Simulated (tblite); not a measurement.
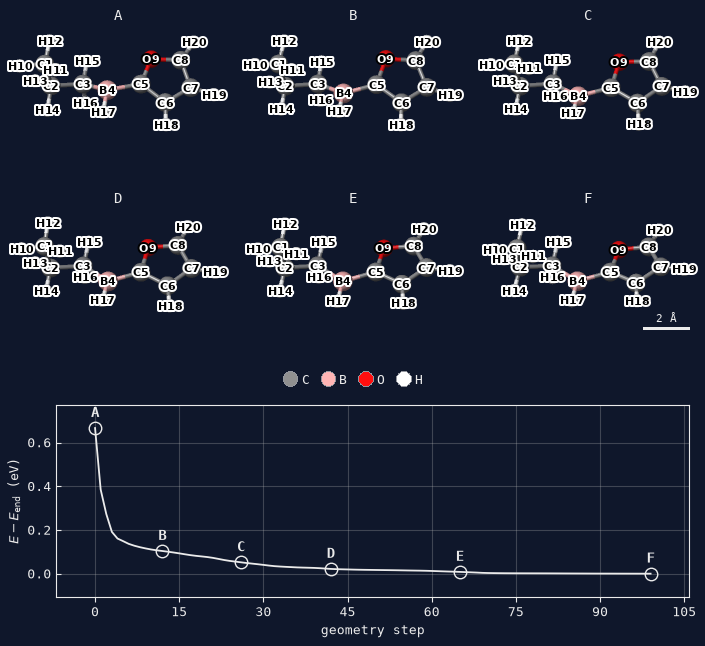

Frames of a relaxation of C$_{7}$H$_{11}$BO, marked on the history of the run. A ball-and-stick model, seen at a tilt.

Theory: GFN2-xTB geometry optimisation, gas phase in tblite 0.8.0. 

**What happens along the run?**

After 99 geometry steps the energy has fallen by 0.666 eV. H18 moves most after the best rigid fit: 0.66 Å. By element the largest moves are H 0.66 Å, O 0.55 Å, B 0.49 Å, C 0.30 Å. Among the contacts that change: C1–H10 1.138 → 1.088 Å, C5–O9 1.319 → 1.366 Å, B4–H17 1.211 → 1.171 Å, B4–C5 1.565 → 1.529 Å. Bond angles that change, for instance: H15–C3–H16 112.4° → 105.1°, C3–B4–H17 115.6° → 121.7°, O9–C8–H20 123.2° → 117.6°. Cost: 0.7 s on 1 thread of Arm Neoverse V1, with other jobs on the host. From step 0 to 12: B4 moves most (0.19 Å), energy −0.562 eV. From step 12 to 26: H atoms move most (0.23 Å), energy −0.052 eV. From step 26 to 42: H17 moves most (0.23 Å), energy −0.030 eV. From step 42 to 65: H18 moves most (0.19 Å), energy −0.014 eV. From step 65 to 99: H18 moves most (0.17 Å), energy −0.008 eV.
